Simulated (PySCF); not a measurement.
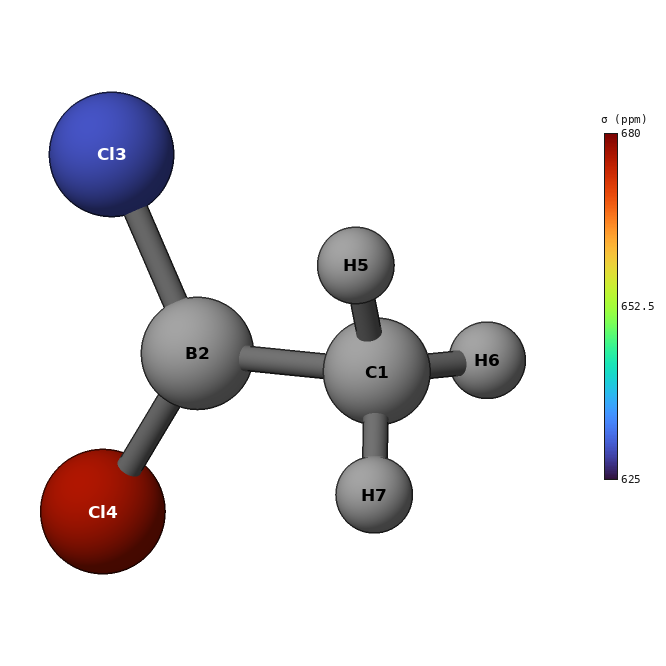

Atoms are coloured by their isotropic NMR shieldings (Cl only, the others grey). Geometry: a frame of a GFN2-xTB molecular-dynamics simulation, not a minimum. Properties computed with GIAO PBE0/pcSseg-1 NMR shielding, non-relativistic, gas phase (PySCF 2.14.0).

List the isotropic NMR shieldings of the Cl atoms.

```csv
atom,σ (ppm)
Cl3,629.9
Cl4,676.7
```

Timing: the PBE0/pcSseg-1 NMR shielding run behind this (7 atoms in its input) took 12 s of wall time on one thread (processor not recorded).
